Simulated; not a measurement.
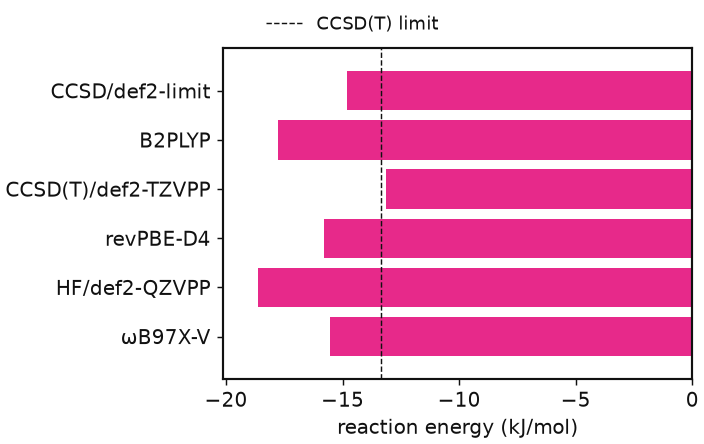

Electronic reaction energy of CH₇Al₂N (C[N]([AlH2])[AlH2]) + CH₅N (CN) → CH₆AlN (C[NH][AlH2]) + CH₆AlN (C[NH][AlH2]) (SMILES in brackets) at several levels (functionals in def2-TZVPP unless a basis is named), isolated molecules at PBE0-D4 triple-zeta geometries, minima by their frequencies, no zero-point or thermal terms. The line is frozen-core CCSD(T) at the basis limit (MP2 extrapolated from triple and quadruple zeta, plus CCSD(T) less MP2 in a smaller set). B2PLYP holds a correlation term that converges slowly with the basis, so part of the distance to the limit is basis error. No dispersion term is added to B2PLYP. The distance of CCSD(T)/def2-TZVPP to the limit includes basis error.

Which level comes closest to the line (CCSD(T) limit), and which misses most?

Closest CCSD(T)/def2-TZVPP (−13.1 kJ/mol), against −13.4 kJ/mol; farthest HF/def2-QZVPP (−18.6 kJ/mol).

What range do the values span, the line included?

From −18.6 kJ/mol (HF/def2-QZVPP) to −13.1 kJ/mol (CCSD(T)/def2-TZVPP).
